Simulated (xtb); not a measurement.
# Geometry relaxation, with input and output: ZnH$_{4}$O$_{4}$ (charge −2) (part 1 of 3)

ZnH$_{4}$O$_{4}$, charge −2, computed with GFN2-xTB, ddCOSMO solvent hexadecane (xtb 6.7.1).

The geometry comes from this level: GFN2-xTB.

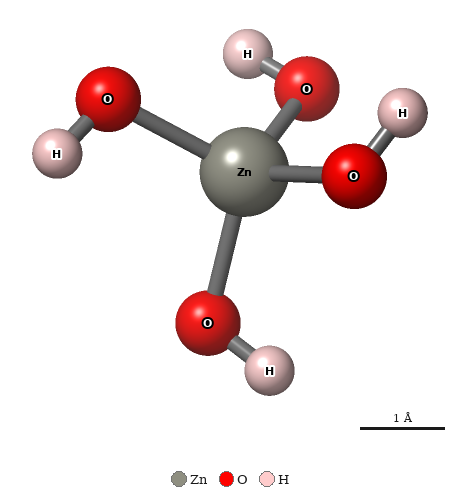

Fig. 1: The input geometry (ball-and-stick view, seen at a tilt). Sticks mark near contacts. Bond lengths as drawn: H–O 0.96 Å and O–Zn 1.91 to 1.92 Å.

### The input (coord)
```
$coord
      0.007351034625     -0.005518000284      0.001833034341  zn
     -0.037718933448      0.141823945653      3.618277508082  o
     -1.528637256732      1.012477463052      4.167488611682  h
      3.473505589675     -0.037737830709     -1.032130614748  o
      4.470865243730      0.842553289926      0.195775626511  h
     -1.855465389986      2.849480228801     -1.208309781347  o
     -2.679272596756      2.415806980460     -2.762344957194  h
     -1.554110764892     -2.969931371984     -1.363229529044  o
     -0.296535823476     -4.248992499437     -1.617359898283  h
$end
```

### File xtb.inp
```
$opt
   hlow=0.001
   maxdispl=0.3
   engine=rf
$end
```

Command:
```bash
xtb coord --cosmo hexadecane -o tight -c -2 --gfn 2 --pop --input xtb.inp > out.txt
```

### Log
```
* xtb version 6.7.1
   ID    Z sym.   atoms
    1   30 zn     1
    2    8 o      2, 4, 6, 8
    3    1 h      3, 5, 7, 9

           -------------------------------------------------
          |                Calculation Setup                |
           -------------------------------------------------

          program call               : xtb coord --cosmo hexadecane -o tight -c -2 --gfn 2 --pop --input xtb.inp
          coordinate file            : coord
          omp threads                :                     1

           -------------------------------------------------
          |                 G F N 2 - x T B                 |
           -------------------------------------------------

      * Hamiltonian:
        H0-scaling (s, p, d)           1.850000    2.230000    2.230000
        zeta-weighting                 0.500000
      * Dispersion:
        s8                             2.700000
        a1                             0.520000
        a2                             5.000000
        s9                             5.000000
      * Repulsion:
        kExp                           1.500000    1.000000
        rExp                           1.000000
      * Coulomb:
        alpha                          2.000000
        third order                    shell-resolved
        anisotropic                    true
        a3                             3.000000
        a5                             4.000000
        cn-shift                       1.200000
        cn-exp                         4.000000
        max-rad                        5.000000

      * Solvation model:               COSMO
        Solvent                        hexadecane
        Parameter file                 internal GFN2-xTB/ALPB+COSMO
        Dielectric constant                1.8800E+00
        Reference state                gsolv [1 M gas/solution]
        Free energy shift                  0.0000E+00 Eh       0.0000E+00 kcal/mol
        Temperature                        2.9815E+02 K
        Density                            6.6000E-01 kg/L
        Solvent mass                       8.6180E+01 g/mol
        vdW Radii scaling                  1.0000E+00
        Surface tension                    1.0000E-05 Eh       1.5569E+01 dyn/cm
        Grid points                               230 per atom

          ...................................................
          :                      SETUP                      :
          :.................................................:
          :  # basis functions                  24          :
          :  # atomic orbitals                  24          :
          :  # shells                           14          :
          :  # electrons                        32          :
          :  max. iterations                   250          :
          :  Hamiltonian                  GFN2-xTB          :
          :  restarted?                      false          :
          :  GBSA solvation                   true          :
          :  PC potential                    false          :
          :  electronic temp.          300.0000000     K    :
          :  accuracy                    1.0000000          :
          :  -> integral cutoff          0.2500000E+02      :
          :  -> integral neglect         0.1000000E-07      :
          :  -> SCF convergence          0.1000000E-05 Eh   :
          :  -> wf. convergence          0.1000000E-03 e    :
          :  Broyden damping             0.4000000          :
          :  net charge                         -2          :
          :  unpaired electrons                  0          :
          ...................................................

 iter      E             dE          RMSdq      gap      omega  full diag
   1    -19.2966549 -0.192967E+02  0.626E+00    6.58       0.0  T
   2    -19.3651116 -0.684567E-01  0.350E+00    7.83       1.0  T
   3    -19.3509924  0.141192E-01  0.165E+00    6.39       1.0  T
   4    -19.3875370 -0.365446E-01  0.376E-01    6.96       1.0  T
   5    -19.3878252 -0.288142E-03  0.104E-01    7.07       1.0  T
   6    -19.3869494  0.875748E-03  0.312E-02    7.05       1.1  T
   7    -19.3868469  0.102483E-03  0.459E-03    7.05       7.3  T
   8    -19.3868464  0.576953E-06  0.302E-03    7.05      11.0  T
   9    -19.3868645 -0.181701E-04  0.421E-04    7.05      79.3  T
  10    -19.3868625  0.208920E-05  0.134E-04    7.05     248.5  T
  11    -19.3868623  0.185862E-06  0.438E-05    7.05     761.3  T
  12    -19.3868620  0.256018E-06  0.163E-06    7.05   20426.8  T

   *** convergence criteria satisfied after 12 iterations ***

         #    Occupation            Energy/Eh            Energy/eV
      -------------------------------------------------------------
         1        2.0000           -0.4376128             -11.9081
       ...           ...                  ...                  ...
        10        2.0000           -0.1988577              -5.4112
        11        2.0000           -0.1866608              -5.0793
        12        2.0000           -0.1865265              -5.0756
        13        2.0000           -0.1833501              -4.9892
        14        2.0000           -0.1773698              -4.8265
        15        2.0000           -0.1772771              -4.8240
        16        2.0000           -0.1735811              -4.7234 (HOMO)
        17                          0.0855964               2.3292 (LUMO)
        18                          0.3276353               8.9154
        19                          0.3281007               8.9281
        20                          0.3299184               8.9775
        21                          0.4418318              12.0229
       ...                                ...                  ...
        24                          0.7366210              20.0445
      -------------------------------------------------------------
                  HL-Gap            0.2591775 Eh            7.0526 eV
             Fermi-level           -0.0439924 Eh           -1.1971 eV

 SCC (total)                   0 d,  0 h,  0 min,  0.087 sec
 SCC setup                      ...        0 min,  0.001 sec (  0.746%)
 Dispersion                     ...        0 min,  0.000 sec (  0.055%)
 classical contributions        ...        0 min,  0.000 sec (  0.019%)
 integral evaluation            ...        0 min,  0.001 sec (  0.709%)
 iterations                     ...        0 min,  0.077 sec ( 89.411%)
 molecular gradient             ...        0 min,  0.005 sec (  5.623%)
 printout                       ...        0 min,  0.003 sec (  3.419%)

         :::::::::::::::::::::::::::::::::::::::::::::::::::::
         ::                     SUMMARY                     ::
         :::::::::::::::::::::::::::::::::::::::::::::::::::::
         :: total energy             -19.316395796297 Eh    ::
         :: total w/o Gsasa/hb       -19.309447291606 Eh    ::
         :: gradient norm              0.015493139609 Eh/a0 ::
         :: HOMO-LUMO gap              7.052579087877 eV    ::
         ::.................................................::
         :: SCC energy               -19.386854084327 Eh    ::
         :: -> isotropic ES            0.733217022824 Eh    ::
         :: -> anisotropic ES         -0.023597706999 Eh    ::
         :: -> anisotropic XC         -0.003769462576 Eh    ::
         :: -> dispersion             -0.005121492603 Eh    ::
         :: -> Gsolv                  -0.194416880410 Eh    ::
         ::    -> Gelec               -0.187468375720 Eh    ::
         ::    -> Gsasa               -0.006948504690 Eh    ::
         ::    -> Ghb                  0.000000000000 Eh    ::
         ::    -> Gshift               0.000000000000 Eh    ::
         :: repulsion energy           0.070458288031 Eh    ::
         :: add. restraining           0.000000000000 Eh    ::
         :: total charge              -2.000000000000 e     ::
         :::::::::::::::::::::::::::::::::::::::::::::::::::::

      -----------------------------------------------------------
     |                   =====================                   |
     |                        A N C O P T                        |
     |                   =====================                   |
     |               Approximate Normal Coordinate               |
     |                Rational Function Optimizer                |
      -----------------------------------------------------------
      -----------------------------------------------------------
     |                   =====================                   |
     |                        A N C O P T                        |
     |                   =====================                   |
     |               Approximate Normal Coordinate               |
     |                Rational Function Optimizer                |
      -----------------------------------------------------------

          ...................................................
          :                      SETUP                      :
          :.................................................:
          :   optimization level             tight          :
          :   max. optcycles                   200          :
          :   ANC micro-cycles                  20          :
          :   degrees of freedom                21          :
          :.................................................:
          :   RF solver                   davidson          :
          :   write xtbopt.log                true          :
          :   linear?                        false          :
          :   energy convergence         0.1000000E-05 Eh   :
          :   grad. convergence          0.8000000E-03 Eh/α :
          :   maxmium RF displ.          0.3000000          :
          :   Hlow (freq-cutoff)         0.1000000E-02      :
          :   Hmax (freq-cutoff)         5.0000000          :
          :   S6 in model hess.         20.0000000          :
          ...................................................

generating ANC from exact Hessian ...
Using Lindh-Hessian (1995)
 Shifting diagonal of input Hessian by    0.0000000000000000
 Lowest  eigenvalues of input Hessian
    0.000000    0.000000    0.000000    0.000000    0.000000    0.000000
    0.003279    0.004832    0.006502    0.007001    0.007036    0.015321
    0.015402    0.022435    0.023233    0.040308    0.076023    0.084237
 Highest eigenvalues
    0.645077    0.647339    1.269767    1.282825    1.283176    1.284741

........................................................................
.............................. CYCLE    1 ..............................
........................................................................

 iter      E             dE          RMSdq      gap      omega  full diag
   1    -19.3868620 -0.193869E+02  0.595E-07    7.05       0.0  T
   2    -19.3868620 -0.401201E-08  0.338E-07    7.05   98653.0  T
   3    -19.3868620  0.162504E-08  0.178E-07    7.05  100000.0  T
     SCC iter.                  ...        0 min,  0.012 sec
     gradient                   ...        0 min,  0.008 sec
 * total energy  :   -19.3163958 Eh     change        0.8511723E-08 Eh
   gradient norm :     0.0154904 Eh/α   predicted     0.0000000E+00 (-100.00%)
   displ. norm   :     0.0970953 α      lambda       -0.8714850E-03
   maximum displ.:     0.0585537 α      in ANC's #1, #14, #10, ...

........................................................................
.............................. CYCLE    2 ..............................
........................................................................

 iter      E             dE          RMSdq      gap      omega  full diag
   1    -19.3869918 -0.193870E+02  0.972E-02    6.92       0.0  T
   2    -19.3875748 -0.583001E-03  0.585E-02    6.97       1.0  T
   3    -19.3873375  0.237271E-03  0.343E-02    6.95       1.0  T
   4    -19.3874175 -0.800237E-04  0.206E-03    6.95      16.2  T
   5    -19.3874145  0.299572E-05  0.737E-04    6.95      45.2  T
   6    -19.3874136  0.961722E-06  0.120E-04    6.95     278.5  T
   7    -19.3874137 -0.124705E-06  0.463E-05    6.95     720.1  T
     SCC iter.                  ...        0 min,  0.041 sec
     gradient                   ...        0 min,  0.006 sec
 * total energy  :   -19.3171548 Eh     change       -0.7590584E-03 Eh
   gradient norm :     0.0119259 Eh/α   predicted    -0.4398512E-03 ( -42.05%)
   displ. norm   :     0.2071903 α      lambda       -0.1968147E-02
   maximum displ.:     0.1541965 α      in ANC's #14, #10, #6, ...

........................................................................
.............................. CYCLE    3 ..............................
........................................................................
```

The xtb run behind this (9 atoms in its input) took 0.67 s (wall time) on one thread of Intel Xeon Platinum 8259CL (Skylake/Cascade Lake). The host was shared, so the time is rough.
